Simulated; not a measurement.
# SiNH4O2 (SMILES N[Si](O)O): the energy, rung by rung

SiNH4O2 has 8 atoms, charge 0, and is taken as a doublet. SMILES: `N[Si](O)O`. Geometry: optimised at PBE0/def2-SVP. This is one conformer, not always the lowest.

```xyz
8

N    -0.5021    1.2769    0.1282
Si    0.0960   -0.2439   -0.3827
O     1.6593   -0.2895    0.2096
O    -0.9674   -1.3479    0.2862
H     0.0707    2.1094    0.0659
H    -1.4941    1.4787    0.1116
H     2.2554   -0.8592   -0.2853
H    -1.0257   -2.1818   -0.1892
```

Each level gives the dissociation energy of the O4–Si2 bond into doublet OH and singlet SiNH3O (shapes relaxed at PBE0/def2-SVP, no zero-point term) (eV). The values are calculated.

```
              level                    kind  program  value (eV)  less CCSD(T)/def2-SVP  CPU time (all runs)
    USVWN5/def2-SVP                     LDA  unnamed        4.19                  +1.15                2.1 s
     UBLYP/def2-SVP                     GGA  unnamed        3.21                  +0.17                4.2 s
      UPBE/def2-SVP                     GGA  unnamed        3.47                  +0.43                3.9 s
  U-r2SCAN/def2-SVP                meta-GGA  unnamed        3.52                  +0.48                8.6 s
    UB3LYP/def2-SVP           global hybrid  unnamed        3.23                  +0.19                4.9 s
UCAM-B3LYP/def2-SVP  range-separated hybrid  unnamed        3.37                  +0.33                5.7 s
      UMP2/def2-SVP     perturbation theory  unnamed        3.44                  +0.40                1.6 s
  UCCSD(T)/def2-SVP   coupled cluster or CI  unnamed        3.04                   0.00                 19 s
```

UCCSD(T)/def2-SVP is the highest level here, not the true value. The values span 3.04 to 4.19 eV. A fragment with an even electron count was run as a singlet and may have a lower triplet. Measured bond enthalpies also hold zero-point and thermal terms, a few tenths of an eV less. In so small a basis fixed costs decide the times, and correlated methods can beat functionals. CPU times are rough (shared hosts).

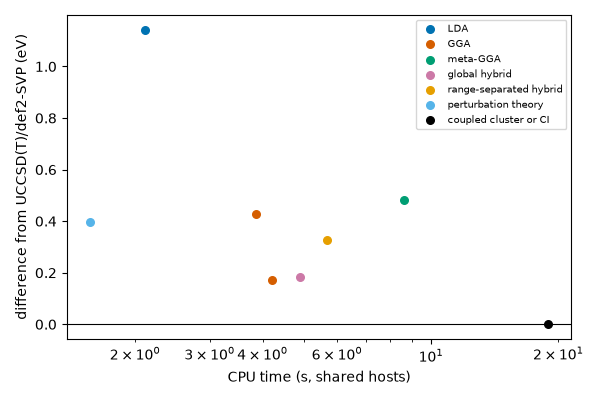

Difference from UCCSD(T)/def2-SVP against processor time, one point a level.

Cost: 24 timed runs behind this (inputs of 2 to 8 atoms) needed 0.08 to 17 s of wall time each (median 1.1 s), on one thread of Arm Neoverse V1. Launch command of the longest: `dft run run.yaml --threads 1 --pin off --max-ram 3480MiB --events-out events.jsonl --progress --plain --runs-dir runs`. The machines were shared, and the program was a development build.
